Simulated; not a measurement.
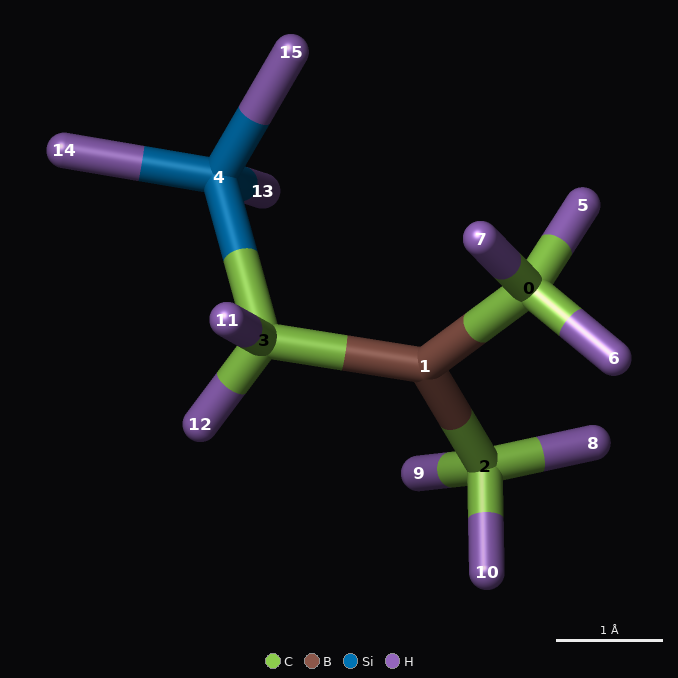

The picture shows the input geometry. Atoms are numbered from 0, in the order of the input.

The calculation was set up as follows.

```yaml
crystal:
  periodic: [false, false, false]
  atoms:
    - {symbol: C, position_ang: [-1.175714, 0.718227, 1.264315]}
    - {symbol: B, position_ang: [0.097159, 0.030544, 0.655753]}
    - {symbol: C, position_ang: [1.520779, 0.594198, 1.000631]}
    - {symbol: C, position_ang: [-0.040380, -1.175320, -0.320000]}
    - {symbol: Si, position_ang: [-0.337766, -0.515322, -2.057098]}
    - {symbol: H, position_ang: [-1.317558, 1.680600, 0.752644]}
    - {symbol: H, position_ang: [-1.032487, 0.976511, 2.318673]}
    - {symbol: H, position_ang: [-2.105174, 0.154595, 1.159635]}
    - {symbol: H, position_ang: [1.527629, 1.648600, 1.288001]}
    - {symbol: H, position_ang: [2.266961, 0.428633, 0.218990]}
    - {symbol: H, position_ang: [1.873234, 0.034795, 1.880021]}
    - {symbol: H, position_ang: [-0.902600, -1.814761, -0.103094]}
    - {symbol: H, position_ang: [0.862854, -1.790934, -0.388559]}
    - {symbol: H, position_ang: [0.777168, 0.375088, -2.480119]}
    - {symbol: H, position_ang: [-0.434847, -1.634773, -3.031972]}
    - {symbol: H, position_ang: [-1.602058, 0.266718, -2.113420]}
basis:
  gaussian: {orbitals: def2-SVP}
hamiltonian: {xc: {name: r2SCAN}}
md: {timestep: 2 fs, n_steps: 50, ensemble: nvt_langevin, temperature: 1000, initial_velocities: maxwell_boltzmann, friction: 0.01, seed: 54}
```

It was started with:

```sh
dft run in.yaml --threads 4 --pin off --events-out ev --progress --plain --max-ram 10444MiB
```

What the program printed (its end):

```
mean field -11835.03889580 eV, -434.9296573432 hartree, gradient 9.0e-6 eV, S^2 0.000000; 1 other end points of the search recorded, 0 dependent functions left out
the calculation of the forces begins
reference -11835.03890783 eV, -434.9296577853 hartree; 24, 24 occupied and 105, 105 virtual orbitals, 1462 factors
md step    50: t =   100.00 fs  T =   794.4 K  F+E_penalty+E_count = -11835.03889580 eV  E_kin = 1.642855 eV  (27 SCF iters)
Total energy: -11835.03890783 eV, -434.9296577853 hartree
Atom 0 at    -0.540191     0.921218     1.706654 Å, force     0.882620     0.267812    -0.903300 eV/Å
Atom 1 at     0.232962     0.088166     0.563752 Å, force     0.093152    -0.105862     1.317562 eV/Å
Atom 2 at     1.795219     0.327813     0.506451 Å, force     1.105622     0.905084    -1.854572 eV/Å
Atom 3 at    -0.527839    -0.987674    -0.234006 Å, force     1.434245     1.193819    -0.073277 eV/Å
Atom 4 at    -0.329079    -1.038927    -2.030601 Å, force     0.094526     1.584597    -2.378121 eV/Å
Atom 5 at     0.155745     1.373738     2.390395 Å, force     0.863378     0.176479     0.727372 eV/Å
Atom 6 at    -1.354153     0.583217     2.350574 Å, force    -0.534199    -0.424074    -0.509141 eV/Å
Atom 7 at    -0.821099     1.821463     1.143098 Å, force    -0.761551     0.289049    -0.195953 eV/Å
Atom 8 at     2.025657     1.190488    -0.212743 Å, force    -0.575427    -0.746374     0.279582 eV/Å
Atom 9 at     2.616434    -0.417370     0.168629 Å, force    -1.488844     0.685394     0.803698 eV/Å
Atom 10 at     2.010438     0.866312     1.420510 Å, force     0.840746    -0.304709     0.825614 eV/Å
Atom 11 at    -1.474688    -1.086356     0.219052 Å, force    -1.539967    -0.994185     0.299387 eV/Å
Atom 12 at     0.191548    -1.792838    -0.159834 Å, force     0.063182    -1.207204     0.986606 eV/Å
Atom 13 at     0.866000    -0.166515    -2.541569 Å, force    -0.282650    -1.039544     0.597105 eV/Å
Atom 14 at    -0.344167    -2.443317    -2.512744 Å, force     0.261473    -0.120421    -0.127373 eV/Å
Atom 15 at    -1.329518    -0.299773    -2.864634 Å, force    -0.456307    -0.159860     0.204811 eV/Å
Dipole moment:     0.038158    -0.002203     0.215764 e Å
```

Self-consistency was reached.

The calculation behind this (16 atoms in its input) took 2.1 min of wall time on 4 threads of Arm Neoverse V1. The host was shared, and the program was a development build.
